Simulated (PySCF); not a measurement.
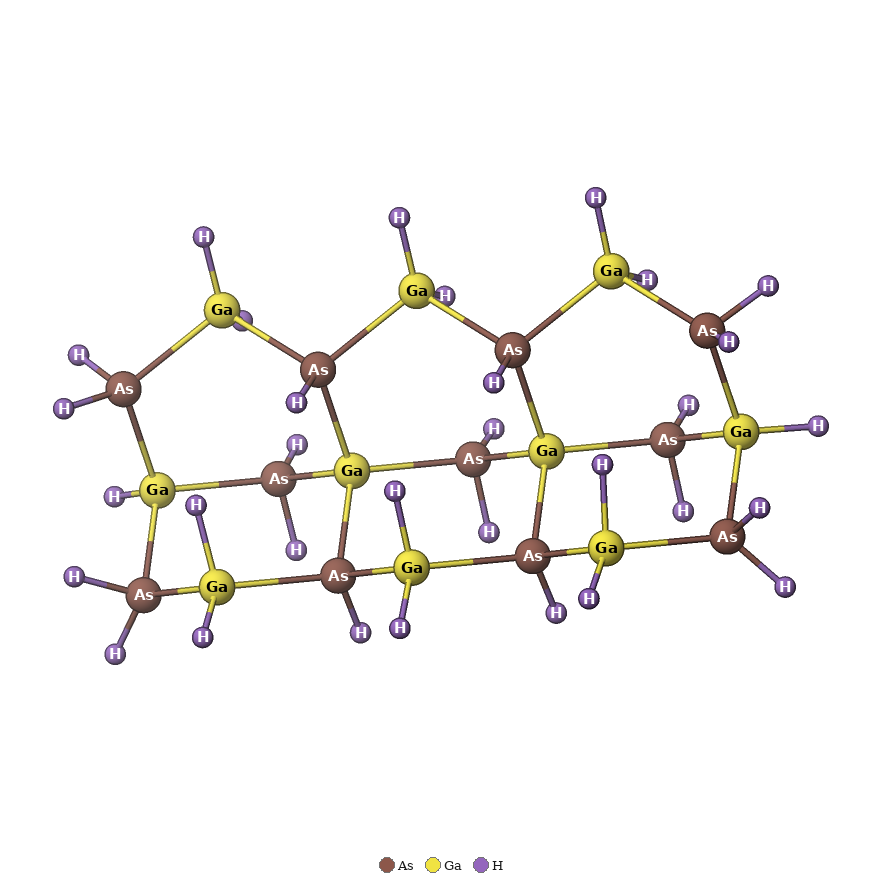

The species has charge +1 and is a spin singlet. Geometry: a fixed input geometry, not necessarily a minimum. Method: PBE/def2-SVP, gas phase (PySCF 2.14.0). Excitations: vertical, linear response.

What does the calculation give?

The species is As11Ga10H32(+).
- HOMO energy (Kohn–Sham orbital): −8.47 eV
- LUMO energy (Kohn–Sham orbital): −4.91 eV
- HOMO–LUMO gap: 3.56 eV
- mean static polarisability: 692.9 bohr³
- lowest vertical singlet excitation: 3.59 eV
- its oscillator strength: 0.036
- brightest of the 6 lowest singlets: 3.91 eV
- its oscillator strength: 0.07

Run time: the TDDFT PBE/def2-SVP run behind this (53 atoms in its input) needed 89 s of wall time on 4 threads of Arm Neoverse V1, with a peak memory of 3.2 GiB. The host was shared with other jobs, which can slow a run.
